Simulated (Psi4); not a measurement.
# wB97M-V/def2-TZVPP (core potential) run of RbCl (SMILES [Cl][Rb])

Aim: the vertical ionisation energy of RbCl at wB97M-V/def2-TZVPP (core potential), from 2 runs. 

Program for the calculation: Psi4 1.11.

21 further runs of the same task are left out: 19 that didn't finish, 2 set aside as unsound or not needed.

## 1. The structure to begin with

RbCl has 2 atoms, charge 0, and is taken as a singlet. SMILES: `[Cl][Rb]`. The coordinates come from a PBE0-D4/def2-TZVP relaxation.

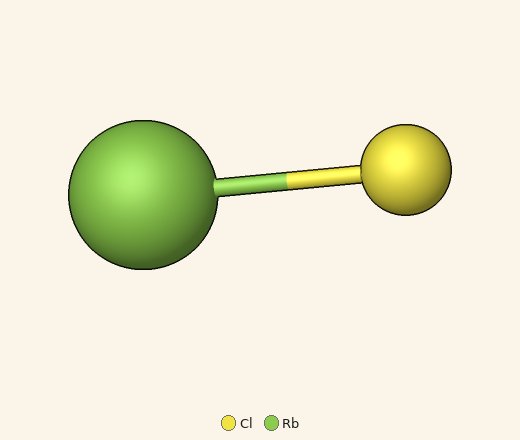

The structure, seen from a chosen angle (chlorine yellow, rubidium green).

## 2. A single-point energy at wB97M-V/def2-TZVPP (core potential)

Contents of input.dat:

```
memory 2200 MB

molecule mol {
  Cl     0.00000000     0.00000000    -0.12184954
  Rb     0.00000000     0.00000000     5.25211582
  units au
  symmetry c1
  no_reorient
  no_com
}

set globals {
  basis                def2-TZVPP
  puream               true
  e_convergence        1e-09
  d_convergence        1e-08
  scf_type             pk
  dft_radial_points    99
  dft_spherical_points 590
}

energy_value, wavefunction = energy('wb97m-v', return_wfn=True)
print_variables()
```

Started as:

```
$ psi4 input.dat output.dat -n 1
```

output.dat:

```text
[...]
    !!!  WARNING: ECP capability is in beta. Please check occupations closely.  !!!
[...]
  Running in c1 symmetry.
[...]
  Nuclear repulsion =   28.470596617317977
[...]
  Multiplicity = 1
[...]
  Nalpha       = 13
  Nbeta        = 13
[...]
    Number of basis functions: 82
[...]
   @RKS iter   1:  -484.22769171138009   -7.43605e-01   4.94137e-03 DIIS/ADIIS
[...]
   @RKS iter  11:  -484.30638233907177   -3.01270e-12   1.49412e-09 DIIS
[...]
    Orbital Energies [Eh]
    ---------------------
    Doubly Occupied:
       1A   -101.718800     2A     -9.491608     3A     -7.190895
       4A     -7.190759     5A     -7.190759     6A     -1.395436
       7A     -0.790209     8A     -0.751374     9A     -0.751374
      10A     -0.733131    11A     -0.303868    12A     -0.297899
      13A     -0.297899
[...]
  @RKS Final Energy:  -484.30638233907177
   => Energetics <=
    Nuclear Repulsion Energy =             28.4705966173179768
    One-Electron Energy =                -734.5047879000844659
    Two-Electron Energy =                 245.5861438450291701
    DFT Exchange-Correlation Energy =     -23.9650516155050184
    Empirical Dispersion Energy =           0.0000000000000000
    VV10 Nonlocal Energy =                  0.1067167141706069
    Total Energy =                       -484.3063823390717744
[...]
 Multipole Moments:
 ------------------------------------------------------------------------------------
     Multipole            Electronic (a.u.)      Nuclear  (a.u.)        Total (a.u.)
 ------------------------------------------------------------------------------------
 L = 1.  Multiply by 2.5417464519 to convert [e a0] to [Debye]
 Dipole X            :          0.0000000            0.0000000            0.0000000
 Dipole Y            :          0.0000000            0.0000000            0.0000000
 Dipole Z            :        -40.8960300           45.1976002            4.3015702
 Magnitude           :                                                    4.3015702
[...]
```

It took 38 s on 1 thread of Intel Xeon at 2.50GHz (Skylake/Cascade Lake), shared host; peak memory 0.86 GiB.

## 3. The doublet cation, same level

Contents of calc.inp:

```
memory 2.2 GB

molecule geom {
  1 2
  Cl     0.00000000     0.00000000    -0.12184954
  Rb     0.00000000     0.00000000     5.25211582
  units au
  symmetry c1
}

set {
  basis                def2-TZVPP
  reference            uks
  puream               true
  e_convergence        1e-09
  d_convergence        1e-08
  scf_type             pk
  dft_radial_points    99
  dft_spherical_points 590
  maxiter              100
}

e = energy("wb97m-v")
```

Started as:

```
$ psi4 calc.inp calc.out -n 1
```

calc.out:

```text
[...]
    !!!  WARNING: ECP capability is in beta. Please check occupations closely.  !!!
[...]
  Running in c1 symmetry.
[...]
  Nuclear repulsion =   28.470596617317980
[...]
  Multiplicity = 2
[...]
  Nalpha       = 13
  Nbeta        = 12
[...]
    Number of basis functions: 82
[...]
   @UKS iter   1:  -483.97325865171945   -4.89168e-01   2.76050e-03 DIIS/ADIIS
[...]
   @UKS iter   9:  -483.99369159425430   -2.55795e-12   6.35435e-09 DIIS
[...]
   @S^2 Observed:                7.521563596E-01
[...]
    Orbital Energies [Eh]
    ---------------------
    Alpha Occupied:
       1A   -102.104100     2A     -9.873515     3A     -7.590265
       4A     -7.567758     5A     -7.567508     6A     -1.579678
       7A     -1.150512     8A     -0.934526     9A     -0.933258
      10A     -0.932514    11A     -0.681212    12A     -0.640004
      13A     -0.637000
    Alpha Virtual:
      14A     -0.155248    15A     -0.104130    16A     -0.102621
      17A     -0.097883    18A     -0.069068    19A     -0.069026
      20A     -0.064359    21A     -0.062334    22A     -0.062184
      23A     -0.050047    24A     -0.025622    25A     -0.023057
[...]
  @UKS Final Energy:  -483.99369159425430
   => Energetics <=
    Nuclear Repulsion Energy =             28.4705966173179803
    One-Electron Energy =                -726.5892628887024784
    Two-Electron Energy =                 237.8548157977732842
    DFT Exchange-Correlation Energy =     -23.8340344413377849
    Empirical Dispersion Energy =           0.0000000000000000
    VV10 Nonlocal Energy =                  0.1041933206947004
    Total Energy =                       -483.9936915942543010
[...]
 Multipole Moments:
 ------------------------------------------------------------------------------------
     Multipole            Electronic (a.u.)      Nuclear  (a.u.)        Total (a.u.)
 ------------------------------------------------------------------------------------
 L = 1.  Multiply by 2.5417464519 to convert [e a0] to [Debye]
 Dipole X            :         -0.0000014            0.0000000           -0.0000014
 Dipole Y            :         -0.0000000            0.0000000           -0.0000000
 Dipole Z            :         51.7480123          -50.6005685            1.1474438
 Magnitude           :                                                    1.1474438
[...]
```

It took 39 s on 1 thread of Intel Xeon at 2.50GHz (Skylake/Cascade Lake), shared host; peak memory 0.86 GiB.

## 4. What came out

Level: wB97M-V/def2-TZVPP (core potential).

| quantity | value |
| --- | --- |
| singlet RbCl: total energy | -484.30638 Eh |
| singlet RbCl: dipole moment | 10.93 D |
| singlet RbCl: HOMO energy | -8.11 eV |
| singlet RbCl: LUMO energy | -0.87 eV |
| singlet RbCl: HOMO–LUMO gap | 7.24 eV |
| doublet cation: total energy | -483.99369 Eh |
| doublet cation: HOMO energy (highest over α and β) | -16.84 eV |
| doublet cation: LUMO energy (lowest over α and β) | -8.96 eV |
| doublet cation: ⟨S²⟩ | 0.752 |
| vertical ionisation energy (to the doublet cation) | 8.509 eV |

Removing an electron at fixed nuclei costs 8.51 eV (821 kJ/mol). −ε(HOMO) before ionisation, 8.11 eV, is 0.40 eV below this ionisation energy.
